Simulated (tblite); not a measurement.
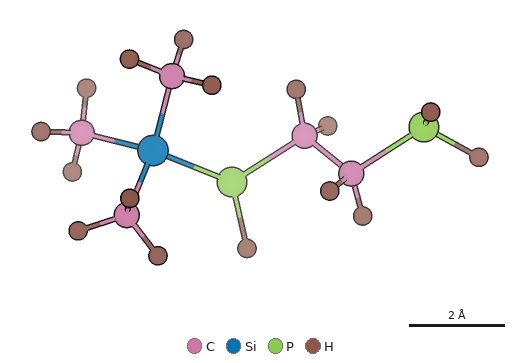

Starting structure of C₅H₁₆P₂Si. Style: ball-and-stick. Shown face on.

Computed with GFN2-xTB geometry optimisation, gas phase (tblite 0.8.0).

```xyz
24

C    -1.9690   -0.9056    1.5916
Si   -1.5338   -0.1140   -0.0722
C    -3.0942   -0.2766   -1.0871
C    -1.2204    1.7269    0.0991
P     0.1590   -1.1393   -1.0031
C     1.6363   -0.0389   -1.2084
C     2.7004   -0.3684   -0.1641
P     4.1758    0.7406   -0.3671
H    -1.9039   -0.1440    2.4002
H    -1.2498   -1.7172    1.7765
H    -2.9811   -1.3730    1.5435
H    -3.0694    0.3570   -1.9992
H    -3.9409   -0.0014   -0.3965
H    -3.2488   -1.3282   -1.3648
H    -2.1347    2.2447    0.5226
H    -1.0455    2.1499   -0.8881
H    -0.3479    1.8905    0.7863
H     0.5779   -2.3568   -0.3327
H     2.0897   -0.2284   -2.2148
H     1.4003    1.0381   -1.1854
H     2.9903   -1.4183   -0.3424
H     2.2921   -0.3355    0.8823
H     4.3308    1.6278    0.8002
H     5.3750   -0.0101   -0.6656
```

### Predict the outcome.

After 222 geometry steps the energy has fallen by 190.0 kJ/mol. The largest move after the best rigid fit is that of H23, 1.59 Å. Largest moves by element: H 1.59 Å, P 0.79 Å, C 0.71 Å, Si 0.21 Å. Among the contacts that change: Si2–P5 2.187 → 2.273 Å, P8–H23 1.474 → 1.395 Å, P5–H18 1.452 → 1.392 Å, P8–H24 1.446 → 1.395 Å. Bond angles that change, for instance: H23–P8–H24 112.9° → 92.0°, Si2–P5–H18 114.8° → 95.8°, C7–P8–H24 111.8° → 95.4°. Among other motions, groups turn about C1–Si2 by about 25°.

Final geometry:

```xyz
24

C    -1.2631   -0.8606    1.5441
Si   -1.3724   -0.0765   -0.2074
C    -3.1107   -0.4160   -0.9169
C    -1.1011    1.8144   -0.0915
P     0.0558   -0.9538   -1.7425
C     1.6186   -0.0099   -1.3722
C     2.1549   -0.1737    0.0419
P     3.7118    0.8357    0.2712
H    -1.4900   -0.1335    2.3182
H    -0.2788   -1.2691    1.7537
H    -1.9770   -1.6734    1.6384
H    -3.2381    0.0661   -1.8808
H    -3.8863   -0.0466   -0.2540
H    -3.2739   -1.4800   -1.0597
H    -1.8962    2.2834    0.4797
H    -1.0993    2.2609   -1.0818
H    -0.1589    2.0682    0.3855
H     0.3940   -2.0769   -0.9927
H     2.3715   -0.3453   -2.0940
H     1.4168    1.0429   -1.5889
H     2.3592   -1.2264    0.2553
H     1.4261    0.1876    0.7716
H     4.1057    0.1927    1.4447
H     4.5194    0.0098   -0.5109
```

The end point in the same view:

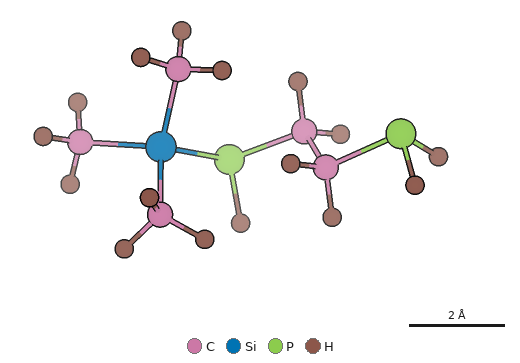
